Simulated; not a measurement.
F₂H₄SW···HF

The calculation's input:

```
crystal:
  periodic: [false, false, false]
  atoms:
    - { symbol: W, position_ang: [0.0, 0.0, 0.0] }
    - { symbol: F, position_ang: [0.0, 0.0, 2.2] }
    - { symbol: F, position_ang: [1.85, 0.0, 0.0] }
    - { symbol: F, position_ang: [0.0, 1.85, 0.0] }
    - { symbol: H, position_ang: [-1.72, 0.0, 0.0] }
    - { symbol: H, position_ang: [0.0, -1.72, 0.0] }
    - { symbol: H, position_ang: [0.0, 0.0, -1.72] }
    - { symbol: S, position_ang: [1.7875, 1.8621, 0.8577] }
    - { symbol: H, position_ang: [2.8002, 1.2341, 1.5926] }
    - { symbol: H, position_ang: [0.8719, 0.9082, 2.0512] }
basis:
  gaussian: { orbitals: def2-SVP }
hamiltonian:
  xc: pbe
relax:
  f_tol: 0.15
  max_steps: 25
  restrain:
    - { distance: [0, 7], at: 2.42, k: 30.0 }
    - { distance: [9, 1], at: 0.92, k: 30.0 }
    - { distance: [0, 1], at: 3.05, k: 30.0 }
    - { distance: [9, 7], at: 2.6, k: 30.0 }
output:
  orbitals: {}
```

Launched as:

```sh
dft run input.yaml --threads 4 --pin off --max-ram 5120MiB --backend cpu --events-out ev --progress --plain --runs-dir out
```

The fields are those of the run's last geometry, not of the input's.

Core potentials replace the inner electrons of W; not at a stationary point (largest force 0.6 eV/Å).

All numbers below come from an electronic-structure code, RKS PBE/def2-SVP.

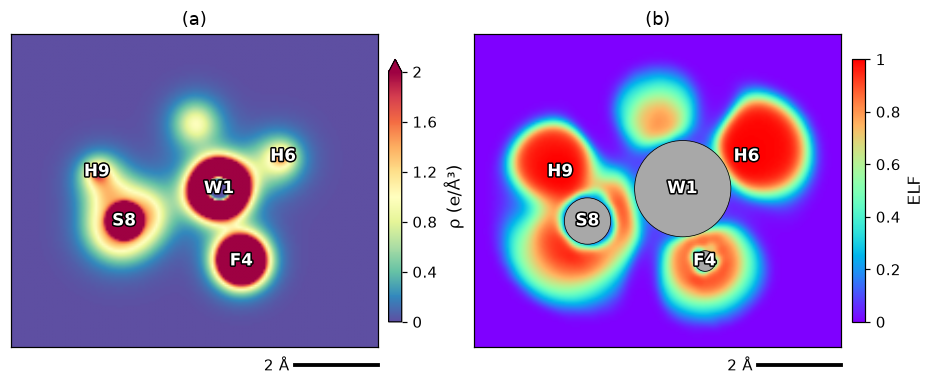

Figure 1. (a) electron density; (b) electron localisation function on the plane of atoms W1, S8 and H9. Grey discs cover the atomic cores in the ELF map.

### Read the bonding off the picture.

Atoms in the plane: W, F, H and S.
W–F (1.84 Å): the density is about 1.1 e/Å³ at the midpoint; the ELF peaks at about 0.85 in the valence shell of F, 0.5 Å from its nucleus, and drops to about 0.20 between the two atoms.
W–S (2.44 Å): ρ is about 0.58 e/Å³ halfway; the ELF peaks at about 0.85 in the valence shell of S, 0.9 Å from its nucleus, and is about 0.40 at the midpoint.
S–H (1.36 Å): ρ at the midpoint is about 1.4 e/Å³; the ELF climbs to about 1 towards the hydrogen, as it does in any bond to H.

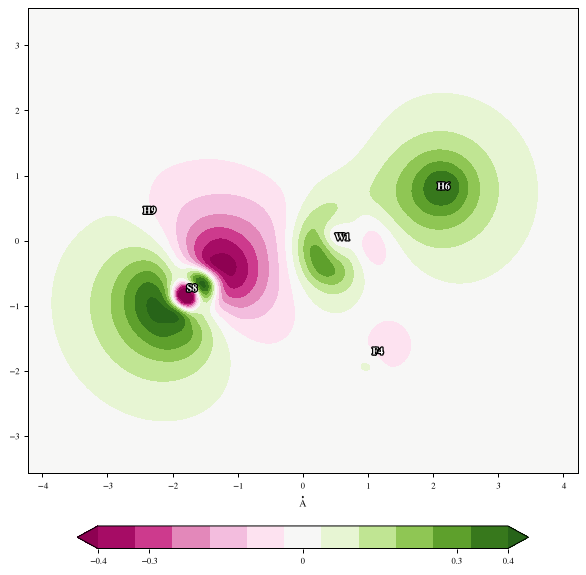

Figure 2. The HOMO−1 on the plane of atoms W1, S8 and H9 (values in Å⁻³ᐟ²; the overall sign is arbitrary).

### What is the character of this orbital?

By Hirshfeld shares it lies mainly on S8 (about 55 %), W1 (about 15 %) and H6 (about 10 %). Its energy is −7.02 eV.

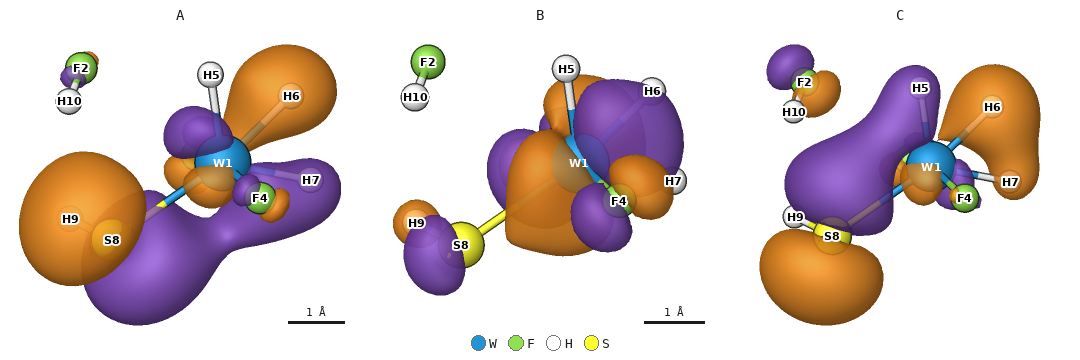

Figure 3. Three frontier orbitals at ±0.1 Å⁻³ᐟ² (orange and purple are the two phases), in no order.

### Order the three orbitals by energy and name them.

C is the HOMO−1 (−7.02 eV). It lies mainly on S8 (about 55 %), W1 (about 15 %) and H6 (about 10 %). A is the HOMO (−6.63 eV). By Hirshfeld shares it lies mainly on S8 (about 60 %), W1 (about 20 %) and H6 (about 10 %). B is the LUMO (−4.76 eV). By Hirshfeld shares it lies mainly on W1 (about 65 %), F4 (about 10 %) and F3 (about 10 %).

### What is the HOMO–LUMO gap?

1.87 eV between the orbital energies.

Run time: the PBE/def2-SVP relaxation behind this (10 atoms in its input) took 36 s of wall time on 4 threads of Arm Neoverse V2, with a peak memory of 0.17 GiB. The host was shared with other jobs. The program was a development build.
